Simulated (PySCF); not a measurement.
## NMR shielding calculation of C₂H₅BF₂O₂Si

C₂H₅BF₂O₂Si, computed with GIAO PBE0/pcSseg-1 NMR shielding, non-relativistic, gas phase (PySCF 2.14.0).

The geometry comes from this level: PBE0-D3(BJ)/def2-SVP. It belongs to a series of runs on one base structure; here: H on Si replaced by BF2. Figures and captions count atoms from 1; the log counts them from 0 in places.

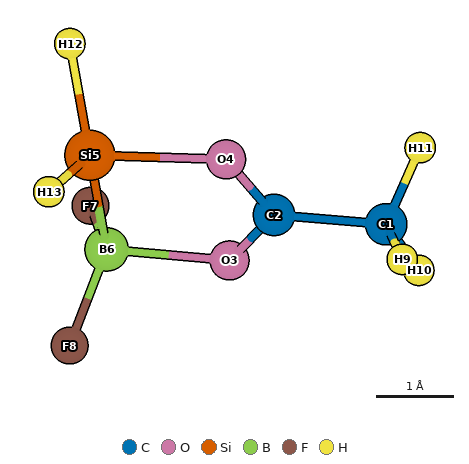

Fig. 1: The structure as given in the input (ball-and-stick view, seen at a tilt; atoms are numbered from 1 in the order of the input).

The input:
```
{"job": {"kind": "nmr", "xc": "PBE0", "basis": "pcSseg-1"}, "charge": 0, "multiplicity": 1}
C      2.001795    -0.343222     0.024944
C      0.553622    -0.074403    -0.165828
O     -0.246122    -1.022426    -0.337506
O      0.172417     1.152379    -0.140678
Si    -1.612827     1.354810    -0.357966
B     -1.825539    -0.691695    -0.527976
F     -2.148388    -1.159943    -1.761893
F     -2.447492    -1.313937     0.506236
H      2.301252     0.025528     1.017186
H      2.209845    -1.414318    -0.062262
H      2.574976     0.227809    -0.719204
H     -1.689770     2.284060    -1.522452
H     -1.995500     2.108890     0.871701
```

The first line tells a small driver script what to run in PySCF; the rest is the geometry in Å.

Launch command:
```bash
OMP_NUM_THREADS=1 python <driver script> task.json out
```

Log:
```
coarse grid: 12328 points
cycle   1  E = -742.9778958751  dE =  1.159e+00  |g| = 1.020e+00  |ddm| = 3.234e+00
cycle   2  E = -742.7660075562  dE =  2.119e-01  |g| = 1.549e+00  |ddm| = 1.536e+00
cycle   3  E = -743.1558725281  dE = -3.899e-01  |g| = 9.776e-02  |ddm| = 9.487e-01
cycle   4  E = -743.1568868105  dE = -1.014e-03  |g| = 7.057e-02  |ddm| = 9.750e-02
cycle   5  E = -743.1577032471  dE = -8.164e-04  |g| = 2.091e-02  |ddm| = 4.975e-02
cycle   6  E = -743.1577858684  dE = -8.262e-05  |g| = 4.741e-03  |ddm| = 1.608e-02
cycle   7  E = -743.1577894579  dE = -3.589e-06  |g| = 1.566e-03  |ddm| = 3.274e-03
final grid: 118040 points
cycle   8  E = -743.2315666674  dE = -3.182e-05  |g| = 1.397e-02  |ddm| = 2.064e-02
cycle   9  E = -743.2315219083  dE =  4.476e-05  |g| = 2.140e-02  |ddm| = 1.963e-02
cycle  10  E = -743.2315980684  dE = -7.616e-05  |g| = 1.119e-03  |ddm| = 1.206e-02
cycle  11  E = -743.2315982854  dE = -2.171e-07  |g| = 4.528e-04  |ddm| = 1.175e-03
cycle  12  E = -743.2315983167  dE = -3.123e-08  |g| = 1.914e-04  |ddm| = 3.741e-04
cycle  13  E = -743.2315983233  dE = -6.592e-09  |g| = 3.022e-05  |ddm| = 1.384e-04
cycle  14  E = -743.2315983234  dE = -1.544e-10  |g| = 8.846e-06  |ddm| = 2.766e-05
```

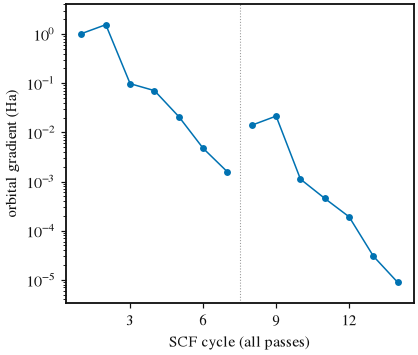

Fig. 2: Convergence of the self-consistent field: orbital gradient against the SCF cycle. The dotted line marks the change from a coarse to the final integration grid. The first 7 cycles use a coarse grid, the final grid takes over at cycle 8, and the field converges after 14 cycles in all.

```
converged SCF energy = -743.2315983234

GIAO shielding tensors (ppm)
atom      isotropic    diamagn.    paramagn.     s11        s22        s33       span
  0 C      162.651     249.134     -86.483    146.944    149.789    191.219     44.275
  1 C       -7.223     255.276    -262.499    -60.938    -39.226     78.495    139.434
  2 O      -34.228     404.827    -439.055   -221.026    -90.245    208.587    429.613
  3 O       85.284     403.520    -318.236    -75.832     66.584    265.101    340.933
  4 Si     342.861     880.417    -537.557    276.138    324.078    428.366    152.228
  5 B       96.899     190.844     -93.945     86.192     99.058    105.448     19.256
  6 F      315.144     466.696    -151.553    258.706    326.591    360.134    101.427
  7 F      315.492     467.895    -152.403    259.454    326.552    360.470    101.015
  8 H       28.913      28.199       0.714     25.361     27.218     34.160      8.800
  9 H       29.067      28.413       0.655     24.532     28.116     34.554     10.022
 10 H       28.946      27.698       1.248     25.251     27.401     34.184      8.933
 11 H       26.444      28.964      -2.520     23.330     24.962     31.039      7.709
 12 H       26.450      29.331      -2.882     23.315     24.971     31.063      7.748
```

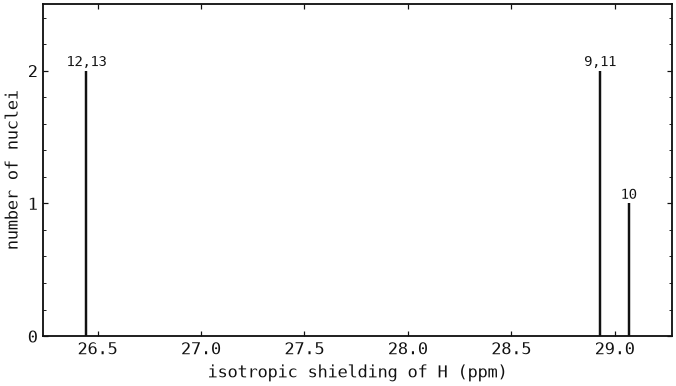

Fig. 3: Isotropic shieldings of the hydrogen nuclei in this fixed geometry, labelled by atom number; shielding grows to the right, so chemical shift grows to the left. The least shielded is H12 (26.4 ppm), the most shielded H10 (29.1 ppm).

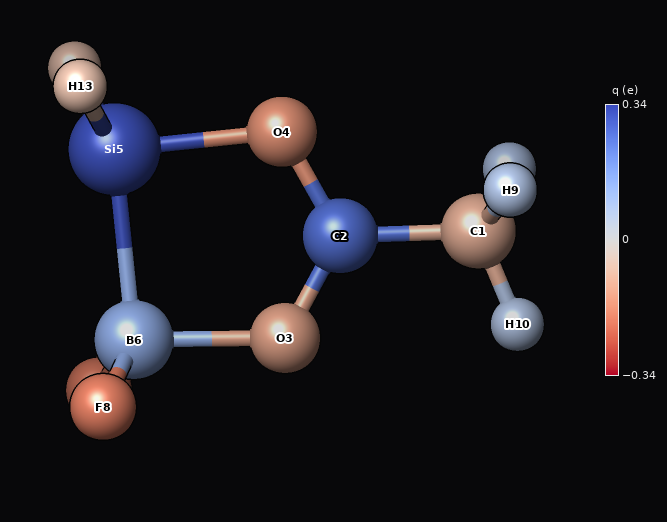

Fig. 4: Hirshfeld charges, as the colour of each atom (ball-and-stick view, seen at a tilt; atoms are numbered from 1 in the order of the input). By element: C −0.10 to +0.27, O −0.16 to −0.12, Si +0.32, B +0.13, F −0.20 and H −0.07 to +0.07 e.

Key numbers:

| quantity | value |
| --- | --- |
| outcome | converged |
| total energy | −743.231598 hartree |
| HOMO | −7.74 eV |
| LUMO | −1.34 eV |
| dipole moment | 4.90 D |
| isotropic shielding, C | −7.2 to 162.7 ppm |
| isotropic shielding, O | −34.2 to 85.3 ppm |
| isotropic shielding, Si | 342.9 ppm |
| isotropic shielding, B | 96.9 ppm |
| isotropic shielding, F | 315.1 to 315.5 ppm |
| hardware | 1 CPU thread, shared host |
| wall time | 19 s |
| peak memory | 0.97 GiB |

Hardware used: one thread of Arm Neoverse V1. The machine was shared with other jobs.
